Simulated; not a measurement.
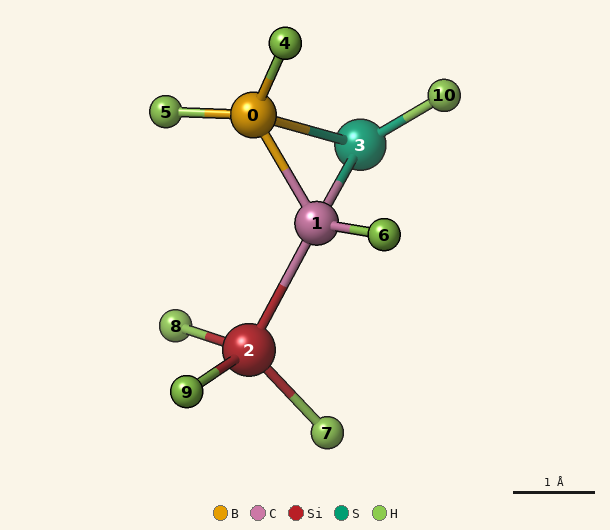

Starting geometry of the run. Atoms are numbered from 0, in the order of the input.

Input file:

```yaml
crystal:
  periodic: [false, false, false]
  atoms:
    - {symbol: B, position_ang: [-1.107610, 0.949760, 0.193567]}
    - {symbol: C, position_ang: [-0.090267, -0.015470, -0.506096]}
    - {symbol: Si, position_ang: [1.612069, -0.288948, 0.213243]}
    - {symbol: S, position_ang: [-1.346069, -1.080828, 0.327035]}
    - {symbol: H, position_ang: [-2.003626, 1.425010, -0.441586]}
    - {symbol: H, position_ang: [-0.850255, 1.359418, 1.289178]}
    - {symbol: H, position_ang: [-0.152391, -0.158261, -1.582934]}
    - {symbol: H, position_ang: [2.227970, -1.547526, -0.287502]}
    - {symbol: H, position_ang: [1.498108, -0.359944, 1.692673]}
    - {symbol: H, position_ang: [2.474629, 0.857937, -0.171870]}
    - {symbol: H, position_ang: [-2.197258, -1.198149, -0.705308]}
basis:
  gaussian: {orbitals: "6-31G*"}
hamiltonian: {xc: {name: r2SCAN}, dispersion: d3bj}
md: {timestep: 0.5 fs, n_steps: 30, ensemble: nvt_langevin, temperature: 1000, initial_velocities: maxwell_boltzmann, friction: 0.01, seed: 204}
```

Command:

```sh
dft run in.yaml --threads 2 --pin off --events-out ev --progress --plain --max-ram 4352MiB
```

Result (its end):

```
mean field -20535.20574971 eV, -754.6548920394 hartree, gradient 1.2e-5 eV, S^2 0.000000; 1 other end points of the search recorded, 0 dependent functions left out
the calculation of the forces begins
reference -20535.20575925 eV, -754.6548923899 hartree; 24, 24 occupied and 58, 58 virtual orbitals, 1040 factors
md step    30: t =    15.00 fs  T =   343.9 K  F+E_penalty+E_count = -20535.28076848 eV  E_kin = 0.488970 eV  (28 SCF iters)
Total energy: -20535.28077802 eV, -754.6576492788 hartree
Atom 0 at    -1.229360     0.875502     0.251166 Å, force     1.441510    -0.819656    -1.136839 eV/Å
Atom 1 at    -0.037334    -0.130137    -0.568777 Å, force    -1.185016     2.287059     1.183844 eV/Å
Atom 2 at     1.548521    -0.272421     0.277785 Å, force     0.678316     0.861729     1.115009 eV/Å
Atom 3 at    -1.266981    -1.022386     0.306168 Å, force    -0.487969    -2.219161     2.042968 eV/Å
Atom 4 at    -2.235063     1.200297    -0.263294 Å, force    -0.136288     0.543020    -0.600498 eV/Å
Atom 5 at    -0.884596     1.288069     1.294156 Å, force     0.199343     0.266555     0.462930 eV/Å
Atom 6 at    -0.083176    -0.302845    -1.608447 Å, force    -0.109369    -0.039711    -1.330934 eV/Å
Atom 7 at     2.273029    -1.518534     0.131954 Å, force     0.405680    -0.754063    -0.347019 eV/Å
Atom 8 at     1.357695    -0.114915     1.752204 Å, force    -0.171213    -0.066152    -0.083306 eV/Å
Atom 9 at     2.329631     0.882597    -0.146092 Å, force     0.616342     0.326261    -0.258911 eV/Å
Atom 10 at    -2.005968    -1.237204    -0.737027 Å, force    -1.251335    -0.385880    -1.047244 eV/Å
Dipole moment:    -0.174773    -0.429403    -0.340538 e Å
```

The run converged.

Timing: the calculation behind this (11 atoms in its input) took 1.8 min of wall time on 2 threads of Arm Neoverse V1. The host was shared, and the program was a development build.
